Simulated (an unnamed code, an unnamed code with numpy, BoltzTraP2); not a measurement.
## LiTlI2 (invented, alpha-NaFeO2 type): polar coupling, polarons and model mobilities

Estimate the carrier mobilities of LiTlI2 (invented, alpha-NaFeO2 type) from masses, dielectric constants, phonons and deformation potentials. The cell was relaxed beforehand at this level; its volume lies 11.4 % under that of the starting entry.

Method: DFT PBEsol, scalar-relativistic, plane waves, PAW, in the unnamed code.

## 1. The starting structure

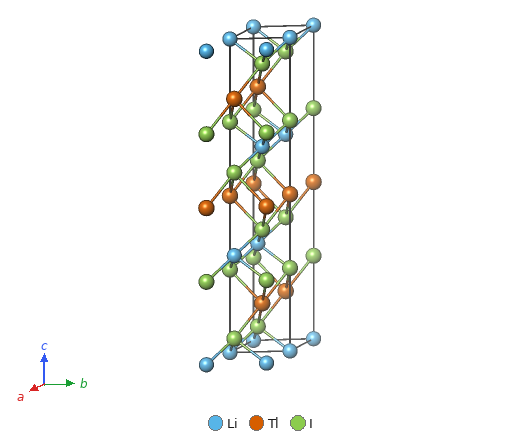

The starting structure, seen slightly off an axis (lithium blue, thallium orange, iodine green). 2×1×1 cells are drawn. This picture shows the conventional cell, with its axes. Bonds to atoms that aren't drawn are left out. Some periodic images of atoms are drawn too.

## 2. Tighter thresholds

The runs that follow take small differences, which need a base closer to rest than an ordinary relaxation gives.

Contents of input.yaml:

```yaml
crystal:
  lattice:
    - [2.2016069036, 1.2710983384, 7.7859399732]
    - [-2.2016069036, 1.2710983384, 7.7859399732]
    - [0.0, -2.5421966769, 7.7859399732]
  atoms:
    - { symbol: Li, position: [1.0, 0.0, 0.0] }
    - { symbol: Tl, position: [0.5, 0.5, 0.5] }
    - { symbol: I, position: [0.2645724677, 0.2645724677, 0.2645724677] }
    - { symbol: I, position: [0.7354275323, 0.7354275323, 0.7354275323] }
kpoints:
  mp_grid: { grid: [9, 9, 9] }
hamiltonian:
  xc: pbesol
scf:
  occupations: { method: fixed }
output:
  forces: true
  stress: true
  eigenvalues: true
relax:
  adjacent_minimum: "off"
  f_tol: 0.001
  max_steps: 60
  cell: { stress_tol: 0.01 }
```

Launch:

```console
$ dft run input.yaml --threads 2 --pin off --max-ram 5120MiB --backend cpu --events-out ev --progress --plain --runs-dir out
```

Numbers of over 12 decimals in the logs are rounded to 6 here.

Log:

```text
[...]
cell:  # Å, volume = 130.7938 Å³
    - [2.202510, 1.271620, 7.783246]
    - [-2.202510, 1.271620, 7.783246]
    - [0, -2.543239, 7.783246]
  atoms:
    - { symbol: Li, position: [1.0, 5.551115123125783e-17, 0.0] }
    - { symbol: Tl, position: [0.5, 0.5, 0.500000] }
    - { symbol: I, position: [0.264626, 0.264626, 0.264626] }
    - { symbol: I, position: [0.735374, 0.735374, 0.735374] }
[key lines of the parts left out:]
SCF converged after 6 iterations
Free energy (F): -26366.771290 eV
Fermi energy:    5.719393 eV
P = ⅓ Tr σ = 0.0029 GPa (0.029 kbar)
```

Wall time 16 s (2 threads of AMD EPYC 9R45, shared host); peak memory 0.61 GiB.

Little changed from the start: no atom moved by 0.005 Å and no cell edge by 0.1 %.

Numbers from this step:

```
free energy                         : -26366.7713 eV
pressure                            : 0.002949 GPa
energy per atom                     : -6591.6928 eV
volume per atom                     : 32.70 Å³
VBM k                               : 0.4444, 0.4444, 0.4444
CBM k                               : 0, 0.4444, 0.4444
gap on the ground-state mesh        : 1.793 eV
direct gap on the ground-state mesh : 2.592 eV
```

## 3. Curvature at the band edges

The curvature is taken from levels at small steps around each extremum, in 13 directions and at two step lengths.

Contents of input.yaml:

```yaml
crystal:
  lattice:
    - [2.2025097593, 1.2716196024, 7.7832455495]
    - [-2.2025097593, 1.2716196024, 7.7832455495]
    - [0.0, -2.5432392049, 7.7832455495]
  atoms:
    - { symbol: Li, position: [1.0, 0.0, 0.0] }
    - { symbol: Tl, position: [0.5, 0.5, 0.5] }
    - { symbol: I, position: [0.2646264115, 0.2646264115, 0.2646264115] }
    - { symbol: I, position: [0.7353735885, 0.7353735885, 0.7353735885] }
kpoints:
  mp_grid: { grid: [9, 9, 9] }
hamiltonian:
  xc: pbesol
scf:
  occupations: { method: gaussian, width: 0.01 }
  n_extra_bands: 10
output:
  eigenvalues: true
  eigenstates:
    kpoints:
      - [0.0, -0.5, -0.5]
      - [0.002804323, -0.502804323, -0.5]
      - [0.001619076, -0.498380924, -0.503238153]
      - [0.009909936, -0.490090064, -0.490090064]
      - [0.003127815, -0.500838096, -0.50228972]
      - [0.000838096, -0.503127815, -0.49771028]
      - [0.008990338, -0.494975573, -0.492992617]
      - [-0.005024427, -0.508990338, -0.507007383]
      [... 151 more points cut here ...]
checkpoint:
  read: start.run
  write: ck
  compress: false
  write_wavefunctions: false
  write_every: 100000
```

Log:

```text
Warning: checkpoint.read: basis.xc_grid differs: saved 2, current 1 (points along each axis for each point of the dense box; where the key is left out runs that use forces, runs that use the stress, dielectric runs by a finite field, finite-displacement phonons, runs of phonons.displacement_patterns under a GGA or a meta-GGA, phonons by method: dfpt, dielectric runs by the response, runs on support functions, runs on [...]
[...]
--- Band table (eV; the first three rows and the last of 85) ---
  k-point 0: bands = [... 21 lower, 4.3939, 4.3939, 4.5245, 4.5245, 8.6027, 9.9494, 9.9494, 10.7796, ... 6 higher]
  k-point 1: bands = [... 21 lower, 4.2816, 4.3241, 4.4869, 4.8413, 8.9248, 9.4490, 10.0427, 11.2823, ... 6 higher]
  k-point 2: bands = [... 21 lower, 4.0610, 4.2167, 4.3517, 4.9890, 8.8047, 9.1847, 10.1546, 11.0835, ... 6 higher]
  k-point 84: bands = [... 21 lower, 4.1696, 4.3069, 4.6112, 5.5816, 8.6919, 9.7923, 10.2067, 10.2354, ... 6 higher]
[key lines of the parts left out:]
SCF converged after 3 iterations
Free energy (F): -26366.771306 eV
Fermi energy:    6.615860 eV
```

It took 8.7 s on 2 threads; peak memory 0.64 GiB; 17 s of CPU time.

This step gave:

| Quantity | Value |
| --- | --- |
| gap | 1.714 eV |
| least direct gap at the extrema | 2.542 eV |

Principal masses from central differences at 0.008 and 0.03 1/Å; none where several bands meet, where no mass tensor could be fitted or where the gap at the point is too small for a parabola. Band extrema:

```
      band  point    k1    k2    k3  valleys in the zone  degeneracy  E - E_VBM (eV)  direct gap there (eV)  m1 (m_e)  m2 (m_e)  m3 (m_e)  DOS mass of one valley (m_e)  conductivity mass (m_e)  non-parabolicity (1/eV)
conduction      F     0  -0.5  -0.5                    3           1           1.714                  3.058     0.201     0.384      0.84                         0.402                    0.342                        -
conduction      T  -0.5  -0.5  -0.5                    1           1           2.542                  2.542     0.264     0.264     0.481                         0.322                    0.311                        -
   valence      T  -0.5  -0.5  -0.5                    1           1               0                  2.542     0.215     0.816     0.816                         0.523                    0.423                        -
```

The refined gap is 1.714 eV, 79 meV under the value on the ground-state mesh, which misses an extremum. Spin–orbit coupling is left out, and with these heavy atoms it can move the edges and change the masses.

## 4. Deformation potentials

Levels of different cells share no zero. Differences between bands need none; single edges are taken against a deep semicore band.

This step: DFT PBEsol, scalar-relativistic, plane waves, PAW (unnamed code with numpy post-processing).

This step gave:

```yaml
modulus_for_uniform_scaling_voigt: 20.3 GPa
conduction_volume_potential: 2.854 eV, from the deepest semicore band
valence_volume_potential: -0.954 eV, from the deepest semicore band
longitudinal_constants: 26.8, 26.8, 38.4 GPa, along x, y and z of the run's Cartesian frame, ions relaxed
effective_acoustic_potentials: 4.28, 2.59 eV, electrons and holes, as the scattering model takes them: the volume part, with a shear part where a uniaxial potential or b and d were obtained; below cubic symmetry the r.m.s. over the strain directions that were run, each counted once
bulk_modulus: 19.2 GPa
volume_deformation_potential_of_the_gap: 3.808 eV, dE_gap/dlnV
pressure_coefficient_of_the_gap: -232.9 meV/GPa
```

Central differences at +-0.005; hydro per unit volume strain; mean over a degenerate set; potential at the nuclei: smooth potential under a Gaussian of 0.2 Å, mean over atoms; neither reference gives absolute potentials. Deformation, by row:

```
strain        band  point  kx (Å⁻¹)  ky (Å⁻¹)  kz (Å⁻¹)  dE/d(strain), from the electrostatic potential at the nuclei (eV)  the same from the deepest semicore band (eV)  lowest branch less the mean (eV)  highest branch less the mean (eV)
 hydro  conduction      F     0.713     0.412    -0.269                                                                  -                                         2.854                                 -                                  -
 hydro     valence      T         0         0    -0.404                                                                  -                                        -0.954                                 -                                  -
    xx  conduction      F     0.713     0.412    -0.269                                                                  -                                         6.307                                 -                                  -
    xx  conduction      F         0    -0.824    -0.269                                                                  -                                         4.469                                 -                                  -
    xx     valence      T         0         0    -0.404                                                                  -                                         0.576                                 -                                  -
    zz  conduction      F     0.713     0.412    -0.269                                                                  -                                        -1.867                                 -                                  -
    zz     valence      T         0         0    -0.404                                                                  -                                        -3.622                                 -                                  -
```

One per cent more volume, by uniform scaling, moves the gap of 1.71 eV by +38 meV.

## 5. Linear response at Γ

The response to fields and displacements at Γ gives ε∞, the Born charges and the optical modes.

This step: DFT PBEsol, scalar-relativistic, plane waves, PAW (unnamed code).

input.yaml, the sections that differ from step 3:

```yaml
scf:
  occupations: { method: fixed }
output:
  eigenvalues: true
phonons:
  method: dfpt
  dielectric: true
  rigid_motions: translations
# crystal, kpoints, hamiltonian: as in step 3
# checkpoint: removed
```

Log:

```text
[...]
Crystal: 4 atoms, lattice volume = 130.794 Å³
Basis set: ecut = 420 eV, 2595 PW (Γ), exchange–correlation on 120×120×120 points (8 copies of the dense FFT grid, shifted against one another)
Bands: 30, of which v1, the nominal top of the filled ones, is band 25 counted from 1 (24 counted from 0)
Symmetry: 12 space group operations
k-points: 205 of 729 (irreducible under 2 space group operations, time reversal used)
[...]
optical modes at Γ + LO–TO along q̂ = [1.0000, 0.0000, 0.0000]:
      ω (cm⁻¹)  modes    IR ((D/Å)²/amu)
[...]
optical modes at Γ + LO–TO along q̂ = [0.0000, 1.0000, 0.0000]:
      ω (cm⁻¹)  modes    IR ((D/Å)²/amu)
[...]
optical modes at Γ + LO–TO along q̂ = [0.0000, 0.0000, 1.0000]:
      ω (cm⁻¹)  modes    IR ((D/Å)²/amu)
[...]
87.09      1             0.0000
         92.49      1             1.1697
        154.47      2            15.4771
        260.17      1             9.5172
[key lines of the parts left out:]
SCF converged after 10 iterations
Free energy (F): -26366.771290 eV
Fermi energy:    5.719393 eV
```

Elapsed: 6.7 min, on 2 threads; peak memory 3.5 GiB.

Numbers from this step:

```yaml
point_group: -3m
```

ε∞:

```
5.22 0.00 0.00
0.00 5.22 0.00
0.00 0.00 6.09
```

ε₀ (ions relaxed, fixed cell):

```
16.01  0.00  0.00
 0.00 16.01  0.00
 0.00  0.00 23.68
```

Born charge (rows field, columns displacement) (e), principal values of the symmetric part by kind of site:

```
atom  atoms with these values    low  middle   high   mean
 Li1                        1   1.47    1.47   1.63   1.52
 Tl2                        1   1.75    1.75   2.20   1.90
  I3                        2  -1.91   -1.61  -1.61  -1.71
```

In full for I3:

```
-1.61  0.00  0.00
 0.00 -1.61  0.00
 0.00  0.00 -1.91
```

No LO-TO term; unit eigenvectors of the mass-weighted matrix. Modes at Γ, with each element's share of the kinetic energy:

```
mode  frequency (cm⁻¹)  symmetry  Li %  Tl %  I %
   1               0.0         -     1    44   55
   2               0.0         -     1    44   55
   3               0.0         -     1    44   55
   4              47.4        Eu     1    56   43
   5              47.4        Eu     1    56   43
   6              57.1         -     0     0  100
   7              57.1         -     0     0  100
   8              58.0         -     2    52   45
   9              87.1       A1g     0     0  100
  10             154.5        Eu    98     0    2
  11             154.5        Eu    98     0    2
  12             210.4       A2u    96     4    0
```

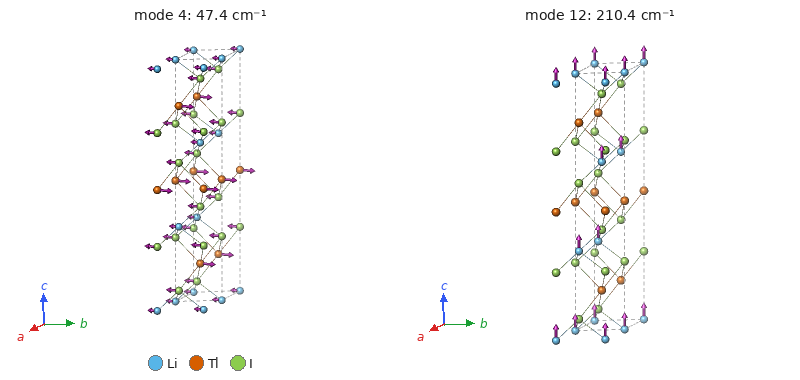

Displacement patterns of modes 4 and 12 at Γ; arrows are exaggerated. Bonds to atoms that aren't drawn are left out. 2×1×1 conventional cells are drawn. Some periodic images of atoms are drawn too.

The ions raise the dielectric constant from 5.51 to 18.6, as means over the axes. At Γ itself the modes leave out the LO-TO term; with it the longitudinal polar modes lie above their transverse partners.

## 6. Models fed with these numbers

The masses and dielectric data now enter closed formulas: Feynman's polaron for polar coupling, and, with the potentials and the stiffness, relaxation times for acoustic, polar and impurity scattering.

This step: DFT PBEsol, scalar-relativistic, plane waves, PAW (unnamed code with numpy post-processing).

This step gave:

- electron hydrogenic level: 13.5 meV, effective-mass donor or acceptor, conductivity mass and static constant
- electron bohr radius: 28.7 Å
- hole hydrogenic level: 16.7 meV, effective-mass donor or acceptor, conductivity mass and static constant
- hole bohr radius: 23.3 Å
- Fröhlich estimate of the gap shift: -100.2 meV, zero-point, weak-coupling estimate
- Wannier exciton binding: 84.8, 7.46 meV, with eps_inf and with eps_static

Parabolic valleys; elastic rates added, polar scattering with in-scattering (Rode's ladder). Electrons at 300 K, model:

```
n = N_ionised (cm^-3)  mobility (cm²/Vs)  |S| (uV/K)  conductivity (S/cm)  power factor (uW/cm K²)
              1.00e15               59.4        1056              0.00952                   0.0106
              1.00e16               59.3         858                0.095                   0.0699
              1.00e17               58.7         661                 0.94                     0.41
              1.00e18               56.3         467                 9.02                     1.97
              1.00e19               52.9         279                 84.7                     6.61
              1.00e20               57.9         116                  928                     12.4
```

Parabolic valleys; elastic rates added, polar scattering with in-scattering (Rode's ladder). Holes at 300 K, model:

```
n = N_ionised (cm^-3)  mobility (cm²/Vs)  |S| (uV/K)  conductivity (S/cm)  power factor (uW/cm K²)
              1.00e15               43.4         997              0.00695                   0.0069
              1.00e16               43.3         798               0.0694                   0.0442
              1.00e17               42.9         601                0.688                    0.248
              1.00e18               41.3         408                 6.62                      1.1
              1.00e19               39.5         227                 63.3                     3.27
              1.00e20               49.6          80                  795                     5.12
```

(Continued in part 2 of 2.)

[Launcher and loader lines and one remark on files are left out of these logs.]

[Logs are printed without paths, hosts, clocks, repeated set-up lines and the standing remarks that a program may print on its own settings, such as how far it seeks lower states.]

[Hosts, paths, dates, database ids (printed as entryN), source tags and the programs' standing remarks are cut or masked in the printed files.]
